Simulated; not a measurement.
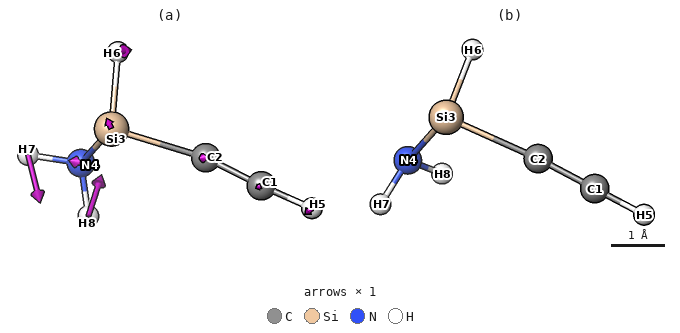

The structure of C2H4NSi (charge −1) before (left) and after (right) a relaxation, at one scale. The purple arrows give the displacements, at their true length.

The picture is a ball-and-stick view, seen at a tilt.

Computed with an electronic-structure code, RKS PBE0-D4/def2-TZVPD. Settings: force threshold 0.005 eV/Å; at most 200 steps.

Q: Describe what moved and what it gained.

A: The atom that moves furthest after the best rigid fit is H7 (1.09 Å). Largest moves by element: H 1.09 Å, N 0.30 Å, Si 0.24 Å, C 0.20 Å. Among the contacts that change: C2–Si3 1.863 → 1.906 Å, Si3–H6 1.515 → 1.534 Å, Si3–N4 1.824 → 1.812 Å, C1–C2 1.210 → 1.220 Å. Bond angles that change, for instance: C1–C2–Si3 161.7° → 173.6°, C2–Si3–H6 101.2° → 93.6°, Si3–N4–H8 110.5° → 116.1°. Among other motions, groups turn about Si3–N4 by about 90°. The energy falls by 0.274 eV in 12 geometry steps. Largest force component: 0.77 eV/Å at the start, 0.001 eV/Å at the end. The run took 28 s on 2 threads of AMD EPYC 9B45, on a shared host.
